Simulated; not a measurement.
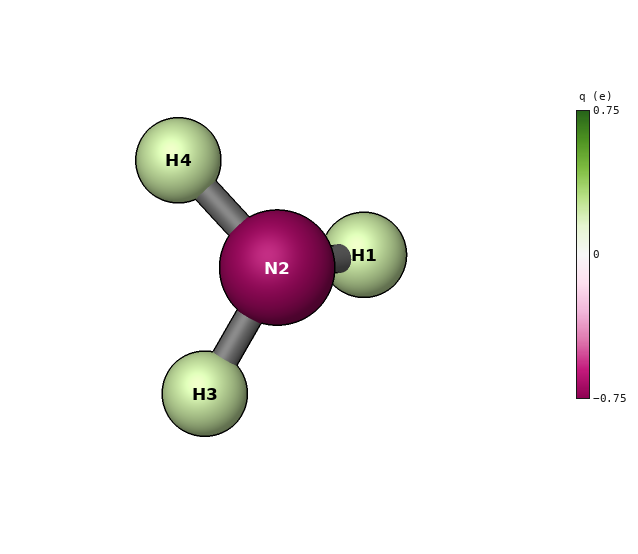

Atoms are coloured by their Mulliken charges. The geometry was computed by an optimisation with PBE0-D4/def2-TZVP. Properties computed with RKS PBE0-D4/def2-TZVP.

Give the Mulliken charges atom by atom.

| atom | value (e) |
| --- | --- |
| H1 | 0.23 |
| N2 | −0.70 |
| H3 | 0.23 |
| H4 | 0.23 |

Mulliken values depend strongly on the basis set and can even reverse the polarity of a bond.

Run time: a run of the PBE0-D4/def2-TZVP relaxation behind this (4 atoms in its input) needed 0.86 s of wall time on 4 threads of Arm Neoverse V1. The host was shared with other jobs. The program was a development build.
